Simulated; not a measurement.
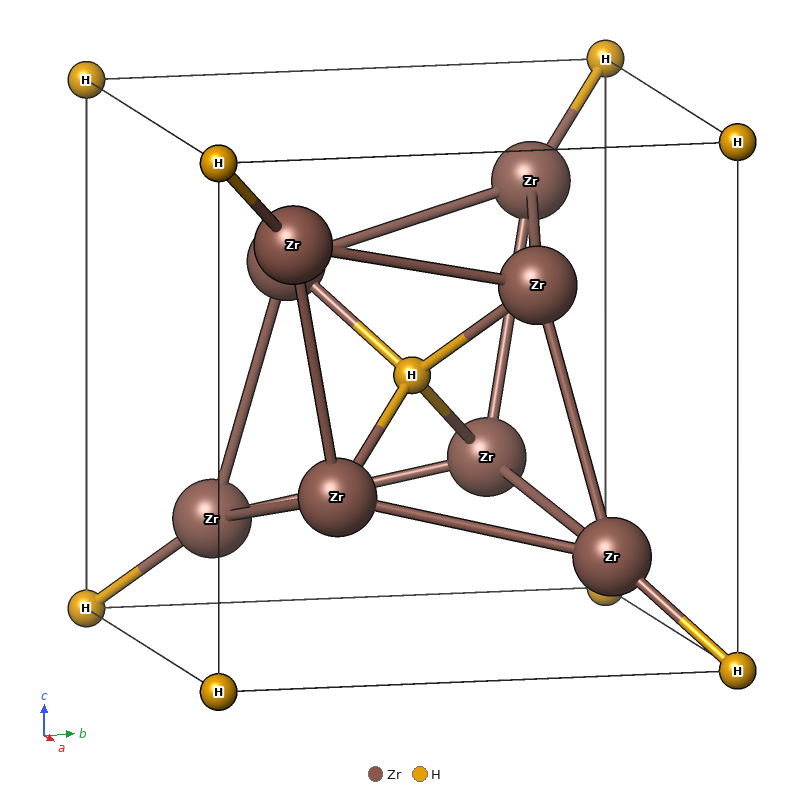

Ball-and-stick representation of a periodic structure, projected slightly off an axis. The parallelepiped is the conventional unit cell. Cell: a = 5.91 Å, b = 5.91 Å, c = 5.91 Å, α = 90.00°, β = 90.00°, γ = 90.00°.

It goes back to a structure type filled with these elements by a generator (whether the compound takes this form wasn't checked). Earlier steps of the study, as a rule a relaxation of our own, may have changed the cell and positions, so they can lie some per cent off the listed ones. It was run through an electronic-structure code as a DFT input.

Q: Describe the arrangement of the atoms.

A: Chemical formula Zr4H. Symmetry: I-43m (No. 217), body-centred cubic lattice. One cell contains 8 Zr, 2 H, 10 atoms in all. The numbers of neighbours within bonding distance are Zr 7 and H 4. Not all metal-metal contacts are counted.

Computed with an electronic-structure code, DFT PBE, scalar-relativistic, plane waves, PAW. Settings: E_cut = 420 eV, k-points about 0.15 Å⁻¹ apart, Gaussian smearing of 0.1 eV, no spin polarisation.

Q: What is the band gap, if any?

A: A metal: bands cross the Fermi level.

Q: State the Bader charges by element.

A: Zr +0.24 e; H -0.95 e.

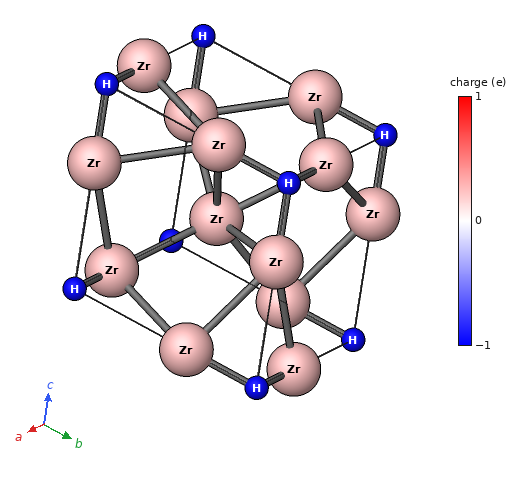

The atoms coloured by those charges. The run's cell of 5 atoms is drawn, so axes and origin can differ from the first picture.

Q: Does this geometry sit at a stationary point of the energy?

A: Yes. All forces vanish to within 0.01 eV/Å. The pressure is 0.0 GPa, close to zero.

Timing: the PBE single point behind this (5 atoms in its input) took 2 min of wall time on one thread of Arm Neoverse V1, with a peak memory of 0.48 GiB. Launch command: `dft run input.yaml --threads 1 --pin off --max-ram 2560MiB --backend cpu --events-out ev --progress --plain --runs-dir out`. The host was shared, and the program was a development build.
